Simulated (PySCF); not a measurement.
**AlI (iodoaluminum): RPA/STO-3G**

Aim: the energy change on altering one bond length of AlI (iodoaluminum) at RPA/STO-3G, from 2 runs. 

The results are computed with PySCF 2.14.0.

### 1 The molecule

AlI: 2 atoms, total charge 0, spin state singlet. As SMILES, `[Al][I]`. Geometry: the measured bond length.

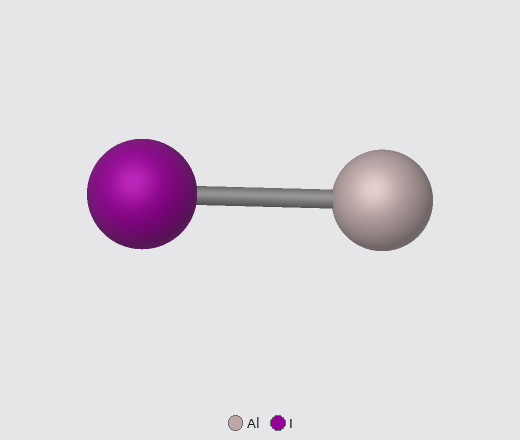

Viewed from a chosen angle; aluminium light grey, iodine purple.

### 2 A single-point energy at RPA/STO-3G

calc.py reads:

```python
from pyscf import gto
from pyscf.gw.rpa import RPA

mol = gto.M(
    atom='''
Al     0.000000     0.000000     0.000000
I      0.000000     0.000000     4.794428
''',
    verbose=4,
    unit='bohr',
    basis='sto-3g',
    max_memory=1860,
)

hf = mol.RHF()
hf.conv_tol = 1e-10
hf.kernel()
if not hf.converged:
    hf = hf.newton().run(hf.mo_coeff, hf.mo_occ)

rpa = RPA(hf, frozen=23)
rpa.kernel()
e_exx = hf.e_tot
etot = e_exx + rpa.e_corr
print('E(%s) = %.9f' % ('RPA', etot))
```

Run with:

```console
$ OMP_NUM_THREADS=1 python calc.py
```

Standard output:

```text
PySCF version 2.14.0

[INPUT] num. atoms = 2
[INPUT] num. electrons = 66
[INPUT] charge = 0
[INPUT] spin (= nelec alpha-beta = 2S) = 0
[INPUT] symmetry False subgroup None
[INPUT] Mole.unit = bohr
[INPUT] Symbol           X                Y                Z      unit          X                Y                Z       unit  Magmom
[INPUT]  1 Al     0.000000000000   0.000000000000   0.000000000000 AA    0.000000000000   0.000000000000   0.000000000000 Bohr   0.0
[INPUT]  2 I      0.000000000000   0.000000000000   2.537102036997 AA    0.000000000000   0.000000000000   4.794428000000 Bohr   0.0

nuclear repulsion = 143.708488270134
number of shells = 16
number of NR pGTOs = 108
number of NR cGTOs = 36
basis = sto-3g
ecp = {}

[... 33 lines left out ...]
converged SCF energy = -7089.74716022658
[... 9 lines left out ...]
WARN: Even tempered Gaussians are generated as DF auxbasis for  I
[... 11 lines left out ...]
E(RPA) = -7089.782865155
```

Run time: 0.87 s. Hardware: 1 thread of Arm Neoverse V2, shared host; peak memory 0.13 GiB.

### 3 The distorted shape at the same level

run.py reads:

```python
from pyscf import gto, scf
from pyscf.gw.rpa import RPA

system = gto.M(
    atom='''
Al       0.000000       0.000000      -1.268598
I        0.000000       0.000000       2.537102
''',
    verbose=3,
    basis='sto-3g',
    max_memory=1860,
)

myscf = scf.RHF(system)
myscf.conv_tol = 1e-10
myscf.kernel()
if not myscf.converged:
    myscf = myscf.newton().run(myscf.mo_coeff, myscf.mo_occ)

rpa = RPA(myscf, frozen=23)
rpa.kernel()
e_exx = myscf.e_tot
e_final = e_exx + rpa.e_corr
print('Final energy', e_final)
```

Run with:

```console
$ OMP_NUM_THREADS=1 python run.py
```

Standard output:

```text
converged SCF energy = -7089.64106945984

WARN: Even tempered Gaussians are generated as DF auxbasis for  I

E(RPA) = -7089.43755255544  E_corr = -0.0355614048475737  E_hf = -7089.40199115059
Final energy -7089.676630864684
```

Run time: 0.87 s. Hardware: 1 thread of Arm Neoverse V2, shared host; peak memory 0.13 GiB.

### 4 What came out

Level: RPA/STO-3G, 23 core orbitals frozen.

| quantity | value |
| --- | --- |
| first shape: total energy | -7089.78287 Eh |
| first shape: dipole moment (Hartree–Fock density) | 5.42 D |
| first shape: HOMO energy (Hartree–Fock orbitals) | -5.18 eV |
| first shape: LUMO energy (Hartree–Fock orbitals) | 8.17 eV |
| first shape: HOMO–LUMO gap (Hartree–Fock orbitals) | 13.35 eV |
| first shape: RPA correlation energy (valence) | -35.7 mEh |
| distorted shape: total energy | -7089.67663 Eh |
| distorted shape: dipole moment (Hartree–Fock density) | 15.65 D |
| distorted shape: HOMO energy (Hartree–Fock orbitals) | -2.57 eV |
| distorted shape: LUMO energy (Hartree–Fock orbitals) | 5.09 eV |
| distorted shape: HOMO–LUMO gap (Hartree–Fock orbitals) | 7.66 eV |
| distorted shape: RPA correlation energy (valence) | -35.6 mEh |
| energy change with the Al1–I2 bond stretched from 2.537 to 3.806 Å | 2.891 eV |

**Reading.** One bond (distorted shape) is far stretched, which a spin-restricted single reference describes badly; a broken-symmetry solution may lie lower. With the Al1–I2 bond stretched from 2.537 to 3.806 Å the energy rises by 2.89 eV (279 kJ/mol). The first shape isn't relaxed at this level, so the change isn't measured from a minimum. A restricted reference can't describe the breaking bond well at this length. Relativity is left out although the molecule holds a heavy atom.
